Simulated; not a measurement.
Input of the run:

```
crystal:
  lattice:
    - [-1.4915309783, 1.4915309783, 1.6377117211]
    - [1.4915309783, -1.4915309783, 1.6377117211]
    - [1.4915309783, 1.4915309783, -1.6377117211]
  atoms:
    - { symbol: Si, position: [0.5, 0.5, 0.0] }
basis:
  ecutwfc: 420
kpoints:
  mp_grid: { grid: [28, 28, 28] }
  band_path:
    path:
      - [[0.0, 0.0, 0.0], [0.0, 0.0, 0.5], [0.25, 0.25, 0.25], [0.0, 0.5, 0.0], [0.0, 0.0, 0.0], [0.5, 0.5, -0.5], [0.45736223, 0.54263777, -0.45736223]]
      - [[-0.45736223, 0.45736223, 0.45736223], [0.0, 0.0, 0.0]]
      - [[0.0, 0.0, 0.5], [-0.41472446, 0.41472446, 0.5]]
      - [[0.5, 0.5, -0.41472446], [0.5, 0.5, -0.5]]
    npoints: 14
hamiltonian:
  xc: pbe
scf:
  occupations: { method: gaussian, width: 0.1 }
  n_extra_bands: 6
output:
  forces: true
  stress: true
  eigenvalues: true
  populations: true
  dos: { projected: true, de: 0.02, nscf_kmesh: { grid: [34, 34, 34] } }
  bader: true
  write_density: true
  write_potential: true
  elf: true
  volumetric_format: npy
```

Run as:
```bash
dft run input.yaml --threads 1 --pin off --max-ram 2560MiB --backend cpu --events-out ev --progress --plain --runs-dir out
```

Predict the main features of the band structure and density of states. The path is Γ–X–P–N–Γ–M–S|S0–Γ|X–R|G–M.

A metal: 3 bands cross the Fermi level along this path. The density of states at the Fermi level is about 0.44 per eV and cell (mean within 0.25 eV). By projected weight, the states within 0.3 eV of the Fermi level are Si 3p (80 %) and Si 3s (20 %).

The structure is an invented one, so it need not be a known or stable phase.

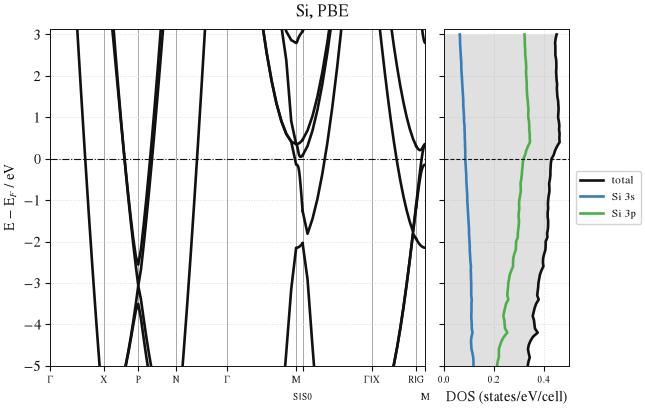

Band structure and density of states. Energies are counted from the Fermi level. The partial curves are projected on Löwdin-orthogonalised atomic shells.

The PBE single point behind this took 27 s of wall time on one thread of Arm Neoverse V2, with a peak memory of 0.52 GiB. The host was shared, and the program was a development build.
